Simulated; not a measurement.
**Run report: ThSi$_{2}$, single-point calculation**

ThSi$_{2}$ (6 atoms in the cell), computed with DFT PBE, scalar-relativistic, plane waves, PAW, no spin polarisation.

Figures and captions count atoms from 1; the log counts them from 0 in places.

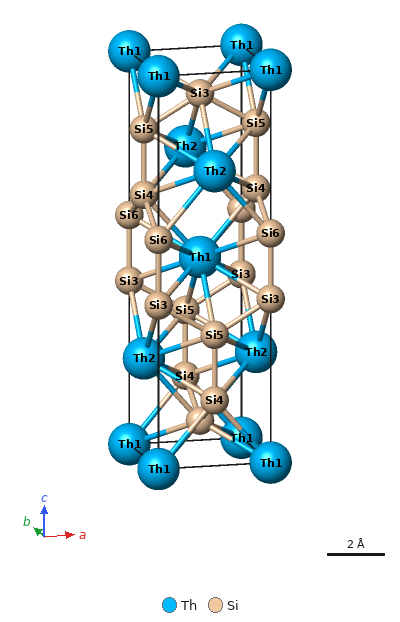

**Figure 1.** The input geometry (ball-and-stick view of the cell 2 times as large as that of the calculation, set on its symmetry axes, seen slightly off an axis; atoms are numbered from 1 in the order of the input). Near neighbours in the crystal (not all of them lie inside the picture): Th has 12 Si at 3.15 to 3.16 Å; Si has 3 Si at 2.38 to 2.40 Å and 6 Th at 3.15 to 3.16 Å.

**Summary**

| quantity | value |
| --- | --- |
| outcome | converged |
| space group (tolerance 0.01 Å) | I4₁/amd (141) |
| electrons treated | 40 |
| free energy | −29014.2413 eV |
| Fermi energy | 13.292 eV |
| gap on the k-point mesh | none (metallic) |
| pressure | 1.10 GPa |
| largest force (length of the vector) | 0.023 eV/Å |
| hardware | 8 threads of Arm Neoverse N1, 24 GiB of memory available, shared host |
| wall time | 3.4 s (CPU time 24 s) |
| peak memory | 0.61 GiB |

Spin–orbit coupling is left out, which matters for Th.

**The input**
```yaml
crystal:
  lattice:
    - [-2.0629985215, 2.0629985215, 7.1729948593]
    - [2.0629985215, -2.0629985215, 7.1729948593]
    - [2.0629985215, 2.0629985215, -7.1729948593]
  atoms:
    - { symbol: Th, position: [0.0, 0.0, 0.0] }
    - { symbol: Th, position: [0.75, 0.25, 0.5] }
    - { symbol: Si, position: [0.4165, 0.4165, 0.0] }
    - { symbol: Si, position: [0.1665, 0.6665, 0.5] }
    - { symbol: Si, position: [0.3335, 0.8335, 0.5] }
    - { symbol: Si, position: [0.5835, 0.5835, 0.0] }
basis:
  ecutwfc: 420
  ecutrho_ratio: 4
kpoints:
  mp_grid: { grid: [8, 8, 8] }
hamiltonian:
  xc: pbe
scf:
  occupations: { method: gaussian, width: 0.05 }
output:
  forces: true
  stress: true
  eigenvalues: true
```

Run as:
```bash
dft run input.yaml --threads 8 --pin off --max-ram 12288MiB --backend cpu --events-out ev --progress --plain --runs-dir out
```

**What the program printed**
```
basis.fft_grid_basis auto: the FFT boxes are laid along the combinations [[1, 0, 1], [0, 1, 1], [0, 0, 1]] of the cell's own vectors, 4.126, 4.126 and 7.744 Å long. The dense box has 30×30×54 points. Along the cell's own vectors, as sized, it would have 54×54×54, 3.24 times as many. Of the 16 symmetry operations that the crystal satisfies within crystal.symmetry.tolerance (time reversal apart; of a slab, those that keep its plane) the dense box along the cell's own vectors carries 16, and the one as laid loses 12 of those. basis.fft_grid_basis: typed keeps the cell's own vectors: state it where this run's energies or levels are differenced outside the engine with another run's, or held beside a run that keeps those vectors.
Engine: dft, aarch64-unknown-linux-gnu
Pseudopotentials: kind: paw
Pseudopotential: Th, paw, valence charge 12, recommended cutoff 420 eV (normal), Th.paw
Pseudopotential: Si, paw, valence charge 4, recommended cutoff 420 eV (normal), Si.paw
Functional definition: PBE
  parameter kappa = 0.804
  parameter beta = 0.06672455060314922
  exchange = pbe_x(kappa = kappa, mu = beta*pi^2/3)
  correlation = pbe_c(beta = beta)
Crystal: 6 atoms, lattice volume = 122.112 Å³
Basis set: ecut = 420 eV, 2363 PW (Γ), FFT grids on a1+a3, a2+a3, a3, exchange–correlation on 60×60×108 points (8 copies of the dense FFT grid, shifted against one another)
Bands: 26, of which v1, the nominal top of the filled ones, is band 20 counted from 1 (19 counted from 0)
Symmetry: 16 space group operations
Space group: I41/amd (ITA 141), of the structure as read, at distance tolerance 5.0e-5 Å
k-points: 59 of 512
Non-local potential: Th, projectors of the file, l = 0: 3, l = 1: 2, l = 2: 2, l = 3: 3
Non-local potential: Si, projectors of the file, l = 0: 2, l = 1: 2, l = 2: 2
PAW form: soft (Blöchl's): semilocal exchange-correlation on the pseudo side does not see the compensation charge
PAW one-centre angular grid: Th, 590 points (default); XC on 64 Gauss nodes
PAW one-centre angular grid: Si, 110 points (default); XC on 64 Gauss nodes
Initial density: superposition of atomic densities (neutral atoms: chi_scale 0, normalization atom), corrected by the library's trained network
Initial wavefunctions: pseudopotential atomic-orbital guess
Functional: x = pbe(κ = 0.804, μ = 0.2195149727645171), c = pbe(β = 0.06672455060314922)
SCF iter   1: F=—  HF=-29014.242778 eV  |F-HF|=—  |Δ(HF+E_count)|=         —  Δρ=2.34e-3  dr2=7.07e-3  ethr=1.77e-3  ⟨swp⟩=6.8  Hψ=8229  notcnv=0
preconditioner: auto → Kerker (q_TF=auto, 2.265 Å⁻¹)  [metal: Δε(μ)=0.016 eV  Ē_g=10.013 eV  σ=0.050 eV  W_gap=0.18  n_scr=24 (ndim 8)  ℏωp=20.2 eV  f_vac=0.000  D(μ)=4.72/eV (n_scr^D=34)]
SCF iter   2: F=—  HF=-29014.241721 eV  |F-HF|=—  |Δ(HF+E_count)|=   1.06e-3  Δρ=1.44e-3  dr2=3.10e-3  ethr=1.77e-5  ⟨swp⟩=2.3  Hψ=3018  notcnv=0
SCF iter   3: F=—  HF=-29014.241296 eV  |F-HF|=—  |Δ(HF+E_count)|=   4.25e-4  Δρ=2.17e-4  dr2=8.92e-5  ethr=7.76e-6  ⟨swp⟩=2.9  Hψ=2523  notcnv=0
SCF iter   4: F=—  HF=-29014.241303 eV  |F-HF|=—  |Δ(HF+E_count)|=   6.97e-6  Δρ=9.81e-5  dr2=9.59e-6  ethr=2.23e-7  ⟨swp⟩=2.8  Hψ=2409  notcnv=0
SCF iter   5: F=—  HF=-29014.241305 eV  |F-HF|=—  |Δ(HF+E_count)|=   1.87e-6  Δρ=1.59e-5  dr2=3.69e-7  ethr=2.40e-8  ⟨swp⟩=2.5  Hψ=2326  notcnv=0
SCF iter   6: F=-29014.241305 eV  HF=-29014.241305 eV  |F-HF|=1.15e-8  |Δ(HF+E_count)|=   7.88e-8  Δρ=3.18e-6  dr2=2.20e-8  ethr=2.50e-10  ⟨swp⟩=10.2  Hψ=7401  notcnv=0
SCF 1 converged in 6 iterations: F = -29014.241305 eV  dr2 = 2.20e-8
  greatest PAW one-centre occupation: 0.978 electrons in one spin orbital (limit 2), on the Th atom at site 1 (counted from 0), in its partial waves of l = 0
SCF converged after 6 iterations
Free energy (F): -29014.241305 eV
Harris-Foulkes:  -29014.241305 eV  (|F-HF|=1.15e-8)
Internal energy: -29014.235222 eV  (E = F + TS)
E sigma→0 (E₀):  -29014.238263 eV
Entropy (-TS):   -0.006083 eV (-1.014 meV/atom)
Fermi energy:    13.291700 eV
--- Per-component energies (eV) ---
  E_band       = 55.697893
  E_kinetic    = 620.056000
  E_local      = -714.171461  (includes V_loc(G=0)·N_el)
  E_nonlocal   = 421.830710
  E_hartree    = 189.816849
  E_xc         = -1002.515181
  E_vxc        = -547.757426  (∫ρ·V_xc dr)
  E_paw        = -26149.328430  (= ΣΔE_a)
  E_vpaw       = -103.895396  (= ΣTr[D̂ρ^β])
  E_aug_tail   = 0.000024  (compensation charges beyond the density's cutoff)
  E_ewald      = -2379.923732
  E_smearing   = -0.006083  (= −TS)
  E_closure    = 0.000000  (closes the sum)
  Σ components = -29014.241305   (vs F -29014.241305, Δ=0.00e0)
--- Forces (eV/Å), atoms counted from 1 ---
  atom   1  Th     0.00000000     0.00000000     0.00000000
  atom   2  Th     0.00000000    -0.00000000     0.00000000
  atom   3  Si     0.00000000     0.00000000     0.02297016
  atom   4  Si    -0.00000000    -0.00000000     0.02297016
  atom   5  Si     0.00000000    -0.00000000    -0.02297016
  atom   6  Si     0.00000000    -0.00000000    -0.02297016
  max |Σ_I F_I| component: 6.94e-18 eV/Å
--- Stress (GPa, compression-positive) ---
        1.077403      -0.000000       0.000000
       -0.000000       1.077403      -0.000000
       -0.000000       0.000000       1.145775
  P = ⅓ Tr σ = 1.1002 GPa (11.002 kbar)
--- Band table (eV; the first three rows and the last of 59) ---
  k-point 0: bands = ["-26.1452", "-26.1187", "-4.7215", "-4.0497", "-4.0497", "-4.0341", "-4.0341", "-3.9669", "1.4833", "4.3607", "4.6758", "9.6771", "9.6771", "9.8236", "10.2528", "10.7776", "10.7776", "11.8298", "11.9573", "12.3305", "13.2043", "13.8962", "13.8962", "14.0269", "14.0269", "14.6873"]
  k-point 1: bands = ["-26.1400", "-26.1156", "-4.6607", "-4.1606", "-4.1404", "-4.1288", "-4.0994", "-3.9480", "1.9019", "4.3166", "4.9670", "8.6267", "8.8320", "9.7284", "10.0665", "11.0248", "11.5030", "12.1020", "12.2104", "12.2180", "12.8430", "13.5598", "13.6398", "14.3264", "14.3670", "14.7667"]
  k-point 2: bands = ["-26.1271", "-26.1087", "-4.5194", "-4.3733", "-4.3095", "-4.2817", "-4.2396", "-3.9578", "2.7555", "4.3604", "4.9364", "7.9558", "8.0985", "8.7596", "9.7070", "11.1589", "11.2982", "11.7983", "12.4133", "12.6340", "13.0854", "13.5290", "14.8500", "14.9102", "15.0827", "15.0989"]
  k-point 58: bands = ["-26.1320", "-26.1320", "-4.3749", "-4.3749", "-4.1120", "-4.1120", "-3.9699", "-3.9699", "2.4358", "2.4358", "7.1982", "7.1982", "9.6567", "9.6567", "10.5723", "10.5723", "10.7364", "10.7364", "13.2295", "13.2295", "13.7351", "13.7351", "14.5855", "14.5855", "14.8489", "14.8489"]
```

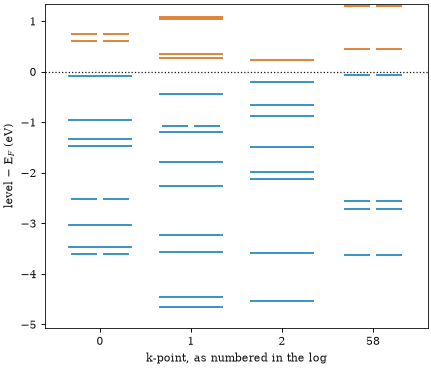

**Figure 2.** Kohn–Sham levels near the Fermi level (dotted) at the few k-points that the log prints; levels within 0.02 eV of each other stand side by side. The system is metallic on the full mesh.
